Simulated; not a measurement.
# CH4FSi (SMILES [CH2][SiH2]F): the energy, rung by rung

CH4FSi has 7 atoms, charge 0, and is taken as a doublet. As SMILES, `[CH2][SiH2]F`. The shape was relaxed beforehand at B3LYP/def2-SVP. This is one conformer, not always the lowest.

Quantity: the adiabatic electron affinity (to the singlet anion, shapes relaxed at B3LYP/def2-SVP, no zero-point term), in eV. The values are calculated.

The electron affinity is E(neutral) − E(anion): positive where the electron is bound.

```tsv
level	kind	program	value (eV)	less CCSD(T)/def2-TZVP	CPU time (all runs)
UBLYP/def2-TZVP	GGA	unnamed code	1.33	+0.07	5.4 s
UPBE/def2-TZVP	GGA	unnamed code	1.44	+0.18	5.4 s
U-r2SCAN/def2-TZVP	meta-GGA	unnamed code	1.22	-0.04	11 s
UPBE0-D4/def2-TZVP	global hybrid	unnamed code	1.32	+0.06	6.4 s
U-wB97M-V/def2-TZVP	range-separated hybrid	unnamed code	1.41	+0.15	23 s
RPA@PBE/def2-TZVP	RPA	unnamed code	1.49	+0.23	9.3 s
UMP2/def2-TZVP	perturbation theory	unnamed code	1.34	+0.08	3.6 s
UCCSD(T)/def2-TZVP	coupled cluster or CI	unnamed code	1.26	0.00	68 s
```

Differences are taken from UCCSD(T)/def2-TZVP for orientation; it has basis-set and higher-order errors of its own. The values span 1.22 to 1.49 eV. CPU times are rough (shared hosts).

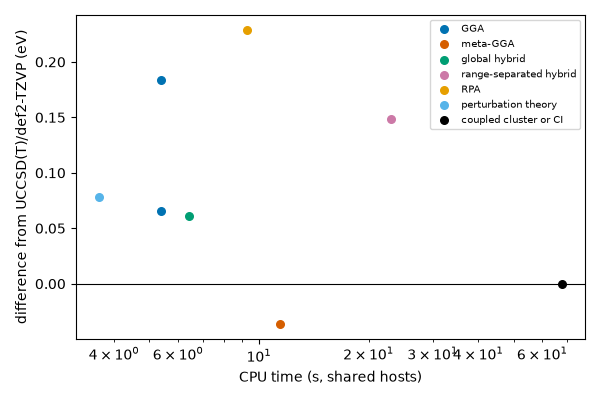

Difference from UCCSD(T)/def2-TZVP against processor time, one point a level.

Hardware used for the timed runs behind this: one thread of Arm Neoverse V1. The machines were shared with other jobs. The program was a development build.
